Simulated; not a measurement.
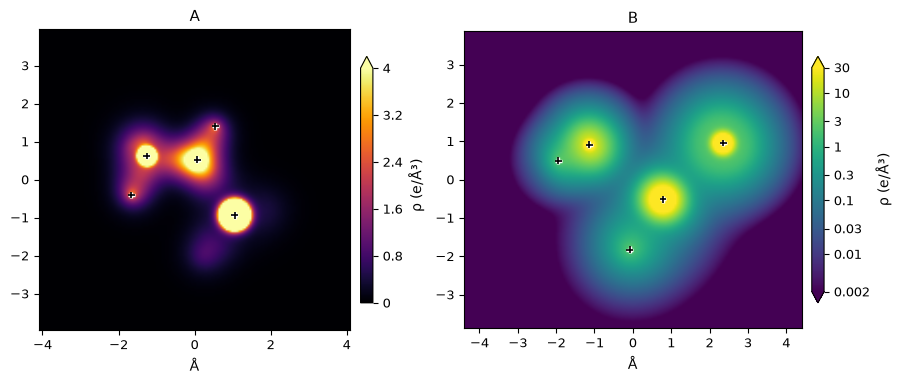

The total electron density of 2 systems, each on a plane through atoms (crosses mark nuclei in the plane).

Computed with an electronic-structure code, RHF/def2-SVP.

System 1: CH4ClNSi, the plane of atoms Si3, N2 and H6. 

```xyz
8

C    -0.1653    1.7084   -0.0656
N    -0.2074    0.5888    0.6435
Si    0.3157   -1.0311    0.1847
Cl   -1.3091   -2.1976   -0.3345
H     0.2815    1.4572   -1.0427
H    -0.6081    0.6980    1.5614
H     1.1992   -0.8974   -0.9777
H     0.9588   -1.6653    1.3440
```

System 2: ClHZn···HF, the molecular plane. 

```xyz
5

Zn   -0.6021   -0.2156   -0.6921
F     0.9712    0.2071    1.0598
Cl   -0.1798   -2.2918   -1.1014
H     0.9748    1.0469    1.4005
H    -1.1640    1.2534   -0.6669
```

Which map belongs to which system?

Answer. Panel A is system 1, CH4ClNSi: the plane holds C, N, Si and H. C–N (1.33 Å): ρ is about 2.5 e/Å³ halfway. Panel B is system 2, ClHZn···HF: the plane holds Zn, F, Cl and H. Zn1···F2 (2.39 Å): the density falls to about 0.16 e/Å³ on the way.

Cost: of two timed runs behind this (inputs of 5 to 8 atoms), the shorter took 18 s of wall time and the longer 29 s, on one thread (processor not recorded). Launch command: `dft run input.yaml --threads 1 --pin off --max-ram 2048MiB --backend cpu --events-out ev --progress --plain --runs-dir out`. The program was a development build.
